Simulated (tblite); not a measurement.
C2H12OSi4: geometry relaxation (part 1 of 4)

System: C2H12OSi4, SMILES COC[SiH]1[SiH2][SiH2][SiH2]1.
Method: GFN2-xTB geometry optimisation, gas phase (tblite 0.8.0).

It belongs to a series of runs on one base structure; here: H on Si replaced by CH2OCH3.

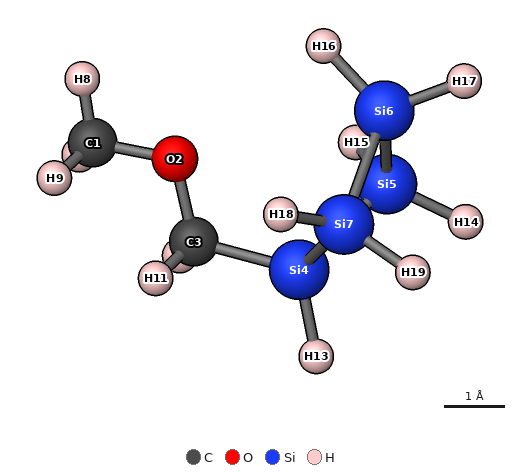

Figure 1. The starting structure (ball-and-stick view, seen at a tilt; atoms are numbered from 1 in the order of the input). Bond lengths as drawn: C–H 1.09 to 1.10 Å, C–O 1.43 to 1.44 Å, C–Si 1.85 Å, H–Si 1.48 to 1.50 Å and Si–Si 2.27 to 2.30 Å.

### Input file
```
{"job": {"kind": "relax", "xc": "GFN2-xTB", "basis": "xTB"}, "charge": 0, "multiplicity": 1}
C      2.791100     0.725900    -0.994300
O      1.445700     0.484400    -0.567500
C      1.286300    -0.871000    -0.099400
Si    -0.420600    -1.300200     0.481200
Si    -1.241900     0.240500     1.950700
Si    -2.120100     1.347200     0.141600
Si    -2.030200    -0.639000    -0.980500
H      2.852600     1.773000    -1.321300
H      3.043100     0.072900    -1.832500
H      3.483900     0.578700    -0.166200
H      1.542900    -1.545000    -0.925200
H      1.984700    -1.051000     0.713800
H     -0.543800    -2.720700     0.960300
H     -2.291000    -0.330500     2.823500
H     -0.207400     0.991400     2.716600
H     -1.217000     2.393500    -0.403600
H     -3.496800     1.861500     0.367000
H     -1.588300    -0.570700    -2.396200
H     -3.283000    -1.431600    -0.816500
```

The first line tells a small driver script what to run in tblite; the rest is the geometry in Å.

Command:
```bash
OMP_NUM_THREADS=1 python <driver script> task.json out
```

### Output
```
step      E/eV     max force
  0    -578.92349    1.757
  1    -579.06653    0.690
  2    -579.12419    0.511
  3    -579.16385    0.544
  4    -579.25825    0.763
  5    -579.32652    0.908
  6    -579.37289    0.835
  7    -579.40683    0.514
  8    -579.43022    0.340
  9    -579.44653    0.264
 10    -579.46000    0.296
 11    -579.46535    0.184
 12    -579.46832    0.167
 13    -579.47120    0.127
 14    -579.47386    0.143
 15    -579.47657    0.156
 16    -579.47966    0.147
 17    -579.48333    0.172
 18    -579.48746    0.157
 19    -579.49161    0.140
 20    -579.49527    0.134
 21    -579.49857    0.141
 22    -579.50167    0.120
 23    -579.50435    0.120
 24    -579.50682    0.138
 25    -579.50969    0.124
 26    -579.51331    0.169
 27    -579.51723    0.171
 28    -579.52033    0.120
 29    -579.52227    0.099
 30    -579.52385    0.092
 31    -579.52604    0.108
 32    -579.52905    0.132
 33    -579.53222    0.142
 34    -579.53477    0.112
 35    -579.53680    0.108
 36    -579.53891    0.126
 37    -579.54134    0.111
 38    -579.54356    0.111
 39    -579.54546    0.087
 40    -579.54754    0.113
 41    -579.55022    0.164
 42    -579.55326    0.183
 43    -579.55588    0.130
 44    -579.55777    0.124
 45    -579.55957    0.117
 46    -579.56203    0.144
 47    -579.56484    0.146
 48    -579.56695    0.101
 49    -579.56803    0.070
 50    -579.56862    0.056
 51    -579.56914    0.061
 52    -579.56962    0.044
 53    -579.57006    0.054
 54    -579.57049    0.055
 55    -579.57105    0.064
 56    -579.57159    0.051
 57    -579.57193    0.033
 58    -579.57208    0.024
 59    -579.57216    0.026
 60    -579.57223    0.023
 61    -579.57230    0.019
 62    -579.57237    0.019
 63    -579.57243    0.017
 64    -579.57247    0.017
 65    -579.57251    0.018
 66    -579.57254    0.016
 67    -579.57259    0.020
 68    -579.57264    0.019
 69    -579.57271    0.022
 70    -579.57278    0.027
 71    -579.57287    0.029
 72    -579.57295    0.026
 73    -579.57299    0.013
 74    -579.57302    0.010
 75    -579.57305    0.012
 76    -579.57308    0.020
 77    -579.57312    0.019
 78    -579.57316    0.013
 79    -579.57320    0.013
 80    -579.57324    0.013
 81    -579.57327    0.012
 82    -579.57330    0.013
 83    -579.57332    0.012
 84    -579.57335    0.017
 85    -579.57339    0.026
 86    -579.57347    0.032
 87    -579.57358    0.028
 88    -579.57376    0.033
 89    -579.57400    0.034
 90    -579.57430    0.039
 91    -579.57459    0.039
 92    -579.57476    0.033
 93    -579.57487    0.022
 94    -579.57500    0.027
 95    -579.57516    0.038
 96    -579.57531    0.033
 97    -579.57543    0.026
 98    -579.57552    0.024
 99    -579.57564    0.028
100    -579.57582    0.041
101    -579.57600    0.036
102    -579.57611    0.018
103    -579.57613    0.008
```

### Trajectory as extended XYZ (Å, eV, eV/Å), 43 of the 104 frames kept, from step=0 to step=103
```
19
Properties=species:S:1:pos:R:3:forces:R:3 step=0 energy=-578.92349
C     2.7911    0.7259   -0.9943   -0.9320   0.3310   0.1110
O     1.4457    0.4844   -0.5675    0.3720  -0.5940   0.1720
C     1.2863   -0.8710   -0.0994    1.0710   0.5200  -0.7700
Si   -0.4206   -1.3002    0.4812   -0.9420  -1.2630   0.7770
Si   -1.2419    0.2405    1.9507    0.5110   0.6050   1.1120
Si   -2.1201    1.3472    0.1416   -0.6050   1.1030  -0.0180
Si   -2.0302   -0.6390   -0.9805   -0.3950  -0.3480  -1.4260
H     2.8526    1.7730   -1.3213   -0.1720  -0.2900   0.0980
H     3.0431    0.0729   -1.8325    0.0920  -0.0860   0.0060
H     3.4839    0.5787   -0.1662    0.1190  -0.1280   0.0600
H     1.5429   -1.5450   -0.9252    0.2570  -0.0860   0.0010
H     1.9847   -1.0510    0.7138    0.3880  -0.0670   0.1050
H    -0.5438   -2.7207    0.9603    0.4810   0.3010  -0.2430
H    -2.2910   -0.3305    2.8235    0.2930   0.1730   0.0440
H    -0.2074    0.9914    2.7166   -0.4190  -0.2230   0.1170
H    -1.2170    2.3935   -0.4036   -0.4340  -0.1460   0.1430
H    -3.4968    1.8615    0.3670    0.3280   0.1930  -0.1640
H    -1.5883   -0.5707   -2.3962   -0.3710  -0.1670   0.1440
H    -3.2830   -1.4316   -0.8165    0.3560   0.1720  -0.2690
19
Properties=species:S:1:pos:R:3:forces:R:3 step=2 energy=-579.12419
C     2.7689    0.7301   -0.9900    0.0390  -0.0770   0.0320
O     1.4534    0.4702   -0.5624   -0.1550  -0.0340   0.0800
C     1.3094   -0.8632   -0.1142   -0.1100  -0.3760   0.1760
Si   -0.4456   -1.3323    0.5018   -0.1220   0.1380   0.0130
Si   -1.2276    0.2603    1.9804   -0.0030   0.1770  -0.0460
Si   -2.1373    1.3749    0.1422   -0.0640  -0.0970   0.0720
Si   -2.0409   -0.6457   -1.0199    0.0100   0.1670  -0.0470
H     2.8447    1.7666   -1.3186   -0.2300  -0.0230   0.0450
H     3.0451    0.0724   -1.8295   -0.0110   0.0400   0.1140
H     3.4850    0.5750   -0.1675   -0.0600  -0.0450  -0.0890
H     1.5549   -1.5502   -0.9285    0.2930  -0.1110  -0.0920
H     1.9995   -1.0533    0.7158    0.2660  -0.0420  -0.0750
H    -0.5253   -2.7167    0.9534    0.4030  -0.3130  -0.0220
H    -2.2804   -0.3237    2.8269    0.1950   0.1570   0.1630
H    -0.2189    0.9861    2.7255    0.0400   0.0980   0.4510
H    -1.2323    2.3910   -0.3994   -0.2470   0.1160   0.0190
H    -3.4891    1.8716    0.3613   -0.1080   0.3630  -0.0870
H    -1.6010   -0.5773   -2.3976   -0.1890  -0.1490  -0.4170
H    -3.2722   -1.4266   -0.8278    0.0550   0.0080  -0.2910
19
Properties=species:S:1:pos:R:3:forces:R:3 step=5 energy=-579.32652
C     2.7379    0.7210   -0.9759    0.0650  -0.0850   0.0050
O     1.4349    0.4314   -0.5376   -0.1350  -0.1980   0.0180
C     1.3247   -0.9211   -0.1045   -0.1240  -0.1710   0.1570
Si   -0.4921   -1.3532    0.5290    0.7720   0.2750  -0.3920
Si   -1.2067    0.3214    2.0085   -0.0180  -0.1820  -0.4480
Si   -2.1760    1.3921    0.1568    0.0490  -0.3860  -0.0120
Si   -2.0466   -0.6183   -1.0823    0.3830   0.2300   0.4650
H     2.7855    1.7553   -1.3052   -0.1830   0.0820   0.0590
H     3.0438    0.0760   -1.8078   -0.1460  -0.0800  -0.1390
H     3.4763    0.5616   -0.1810   -0.0360   0.0670   0.1800
H     1.6260   -1.5774   -0.9440   -0.1240   0.0290   0.2570
H     2.0683   -1.0684    0.7018   -0.1970  -0.1730  -0.1120
H    -0.4159   -2.7693    0.9372    0.1530  -0.0070  -0.0330
H    -2.2277   -0.2816    2.8688   -0.0090   0.1000   0.2380
H    -0.2262    1.0000    2.8325    0.0860   0.1340   0.2890
H    -1.3026    2.4156   -0.3912   -0.0120   0.2730  -0.0780
H    -3.5024    1.9621    0.3356   -0.1920   0.2410  -0.0130
H    -1.6594   -0.6172   -2.4840   -0.1110  -0.0490  -0.2220
H    -3.2517   -1.4207   -0.9049   -0.2200  -0.1010  -0.2170
19
Properties=species:S:1:pos:R:3:forces:R:3 step=7 energy=-579.40683
C     2.7245    0.7126   -0.9689   -0.0790  -0.0310   0.0070
O     1.4215    0.4022   -0.5259    0.0710  -0.0750  -0.0480
C     1.3292   -0.9536   -0.0942    0.1750   0.1290  -0.0810
Si   -0.4690   -1.3527    0.5209    0.4850  -0.0420  -0.1650
Si   -1.1943    0.3394    2.0023    0.1860  -0.1830   0.0480
Si   -2.1936    1.3853    0.1613   -0.0780   0.1720  -0.1030
Si   -2.0293   -0.5975   -1.0905    0.1290  -0.1920   0.0020
H     2.7473    1.7530   -1.2948   -0.1450  -0.0580   0.0970
H     3.0339    0.0732   -1.8060   -0.1640  -0.0320  -0.0870
H     3.4694    0.5598   -0.1763   -0.1000   0.0880   0.1300
H     1.6501   -1.5898   -0.9362   -0.1890  -0.1190   0.1400
H     2.0882   -1.0867    0.6912   -0.1510  -0.2200   0.1140
H    -0.3573   -2.7892    0.9265    0.0360   0.2670  -0.0870
H    -2.2029   -0.2558    2.9007    0.0590   0.1130   0.0700
H    -0.2286    1.0118    2.8944   -0.1640  -0.0350  -0.0770
H    -1.3371    2.4410   -0.3910   -0.0800   0.0830  -0.0010
H    -3.5163    2.0156    0.3227    0.0620   0.0090  -0.0140
H    -1.6938   -0.6377   -2.5312   -0.1150   0.0400   0.2010
H    -3.2517   -1.4216   -0.9531    0.0630   0.0860  -0.1460
19
Properties=species:S:1:pos:R:3:forces:R:3 step=10 energy=-579.46000
C     2.7146    0.7055   -0.9659   -0.0020   0.0510  -0.0200
O     1.4206    0.3842   -0.5254    0.0330   0.0180   0.0170
C     1.3493   -0.9593   -0.0949    0.0680  -0.0740   0.0020
Si   -0.4172   -1.3484    0.5004   -0.2770   0.0360   0.0980
Si   -1.1723    0.3249    1.9965    0.0200  -0.0320   0.0050
Si   -2.2046    1.3925    0.1544    0.0690   0.0140   0.0160
Si   -2.0055   -0.6067   -1.0866   -0.0230  -0.0730  -0.0140
H     2.7131    1.7473   -1.2799   -0.0590   0.0210   0.0070
H     3.0113    0.0697   -1.8131   -0.0320   0.0390   0.0310
H     3.4534    0.5687   -0.1620   -0.0720   0.0200  -0.0300
H     1.6431   -1.6125   -0.9221    0.0410  -0.1660  -0.1060
H     2.0839   -1.1195    0.7011    0.0860  -0.0720   0.1270
H    -0.3255   -2.7721    0.9125    0.0410   0.0850  -0.0430
H    -2.1840   -0.2314    2.9225    0.0860   0.0440  -0.0350
H    -0.2451    1.0154    2.9149   -0.0760  -0.0210  -0.1160
H    -1.3610    2.4642   -0.3921   -0.0560   0.0450  -0.0050
H    -3.5186    2.0415    0.3157    0.0500  -0.0490  -0.0040
H    -1.7204   -0.6417   -2.5332    0.0000   0.0620   0.1020
H    -3.2448   -1.4130   -0.9910    0.1040   0.0540  -0.0320
19
Properties=species:S:1:pos:R:3:forces:R:3 step=12 energy=-579.46832
C     2.7109    0.7066   -0.9658   -0.0120   0.0300  -0.0040
O     1.4217    0.3793   -0.5233   -0.0260  -0.0910   0.0550
C     1.3569   -0.9663   -0.0947   -0.0660  -0.1430   0.0570
Si   -0.4216   -1.3466    0.5020   -0.0410   0.0580   0.0090
Si   -1.1664    0.3224    1.9966   -0.0540   0.0190  -0.0830
Si   -2.2043    1.3955    0.1542    0.0800  -0.0700   0.0200
Si   -2.0021   -0.6112   -1.0885    0.0150   0.0750   0.0750
H     2.7014    1.7473   -1.2763   -0.0360   0.0770  -0.0230
H     3.0052    0.0713   -1.8124    0.0070   0.0340  -0.0020
H     3.4465    0.5712   -0.1610   -0.0030   0.0200  -0.0150
H     1.6458   -1.6263   -0.9246    0.0300  -0.0430   0.0100
H     2.0892   -1.1303    0.7089    0.0120  -0.0310  -0.0100
H    -0.3140   -2.7657    0.9070    0.0090  -0.0030  -0.0060
H    -2.1742   -0.2231    2.9262    0.0240  -0.0020  -0.0030
H    -0.2525    1.0155    2.9156    0.0190   0.0300  -0.0640
H    -1.3709    2.4720   -0.3923   -0.0160   0.0630  -0.0200
H    -3.5164    2.0463    0.3134    0.0240  -0.0560   0.0070
H    -1.7272   -0.6401   -2.5307    0.0490   0.0610  -0.0020
H    -3.2377   -1.4086   -1.0024   -0.0140  -0.0270  -0.0010
19
Properties=species:S:1:pos:R:3:forces:R:3 step=15 energy=-579.47657
C     2.7042    0.7115   -0.9657   -0.0680  -0.0280   0.0340
O     1.4199    0.3628   -0.5150   -0.0290  -0.0390   0.0020
C     1.3581   -0.9874   -0.0891    0.0400   0.0290  -0.0190
Si   -0.4277   -1.3408    0.5044    0.1230  -0.0930  -0.0240
Si   -1.1679    0.3224    1.9878   -0.0010   0.0680   0.0440
Si   -2.1930    1.3936    0.1548   -0.0170   0.0940  -0.0430
Si   -1.9986   -0.6071   -1.0818   -0.0340   0.0370  -0.0620
H     2.6860    1.7560   -1.2756   -0.0750  -0.0540   0.0300
H     3.0006    0.0786   -1.8132    0.0100   0.0490  -0.0110
H     3.4404    0.5779   -0.1622    0.0320   0.0420  -0.0170
H     1.6491   -1.6449   -0.9231   -0.0040  -0.0060   0.0800
H     2.0925   -1.1461    0.7152   -0.0260  -0.0570  -0.0410
H    -0.3071   -2.7579    0.9019   -0.0380  -0.0670   0.0310
H    -2.1642   -0.2177    2.9277   -0.0310  -0.0280   0.0160
H    -0.2563    1.0197    2.9011    0.0650   0.0550  -0.0370
H    -1.3805    2.4867   -0.3952   -0.0060   0.0210  -0.0050
H    -3.5088    2.0372    0.3135    0.0130  -0.0630   0.0180
H    -1.7236   -0.6271   -2.5236    0.0610   0.0580  -0.0120
H    -3.2330   -1.4081   -1.0100   -0.0160  -0.0200   0.0150
19
Properties=species:S:1:pos:R:3:forces:R:3 step=17 energy=-579.48333
C     2.6928    0.7134   -0.9627   -0.0070  -0.0310   0.0140
O     1.4151    0.3444   -0.5071    0.0120   0.0830  -0.0520
C     1.3610   -1.0056   -0.0846    0.0710   0.0930  -0.0380
Si   -0.4222   -1.3424    0.5040   -0.0330  -0.0890   0.0130
Si   -1.1706    0.3282    1.9818    0.0650   0.0040   0.0860
Si   -2.1827    1.3983    0.1516   -0.0330   0.0920  -0.0510
Si   -1.9980   -0.5988   -1.0792   -0.0240  -0.0620  -0.0920
H     2.6650    1.7598   -1.2724   -0.1150  -0.1080   0.0680
H     2.9976    0.0902   -1.8150   -0.0190   0.0340   0.0050
H     3.4380    0.5882   -0.1651   -0.0050   0.0380  -0.0160
H     1.6520   -1.6623   -0.9146    0.0130  -0.0480  -0.0160
H     2.0931   -1.1655    0.7168    0.0420  -0.0510   0.0430
H    -0.3054   -2.7581    0.9008   -0.0560  -0.1040   0.0490
H    -2.1585   -0.2159    2.9301   -0.0190  -0.0070  -0.0050
H    -0.2525    1.0294    2.8839    0.0680   0.0630  -0.0140
H    -1.3889    2.5028   -0.3988    0.0190   0.0280  -0.0100
H    -3.5015    2.0224    0.3157   -0.0680  -0.0160   0.0270
H    -1.7132   -0.6091   -2.5189    0.0480   0.0500  -0.0200
H    -3.2310   -1.4102   -1.0147    0.0410   0.0320   0.0100
19
Properties=species:S:1:pos:R:3:forces:R:3 step=20 energy=-579.49527
C     2.6707    0.7129   -0.9554    0.0650   0.0220  -0.0370
O     1.4071    0.3156   -0.4967    0.0370  -0.0150   0.0030
C     1.3729   -1.0342   -0.0782   -0.0540  -0.0580   0.0370
Si   -0.4185   -1.3573    0.5058   -0.0950  -0.0050   0.0260
Si   -1.1644    0.3411    1.9805    0.0880  -0.0880  -0.0410
Si   -2.1703    1.4153    0.1409   -0.0070  -0.0760   0.0170
Si   -1.9957   -0.5887   -1.0871    0.1190  -0.0500   0.0370
H     2.6054    1.7555   -1.2567   -0.0790   0.0620   0.0230
H     2.9888    0.1141   -1.8177   -0.0270  -0.0530  -0.0260
H     3.4322    0.6108   -0.1714   -0.0280  -0.0060   0.0420
H     1.6635   -1.7000   -0.9020   -0.0030   0.0390  -0.0650
H     2.1039   -1.2069    0.7233    0.0190   0.0660   0.0250
H    -0.3037   -2.7770    0.9050   -0.0850  -0.0460   0.0370
H    -2.1466   -0.2096    2.9368    0.0300   0.0480  -0.0360
H    -0.2350    1.0581    2.8591    0.0440   0.0390   0.0070
H    -1.4056    2.5397   -0.4071    0.0280   0.0280  -0.0150
H    -3.5015    2.0007    0.3221   -0.1070   0.0270   0.0230
H    -1.6912   -0.5717   -2.5215    0.0260   0.0200  -0.0420
H    -3.2217   -1.4094   -1.0278    0.0290   0.0480  -0.0170
```

The GFN2-xTB geometry optimisation behind this (19 atoms in its input) took 0.9 s of wall time on one thread of Arm Neoverse V2, with a peak memory of 0.18 GiB. The host was shared with other jobs.
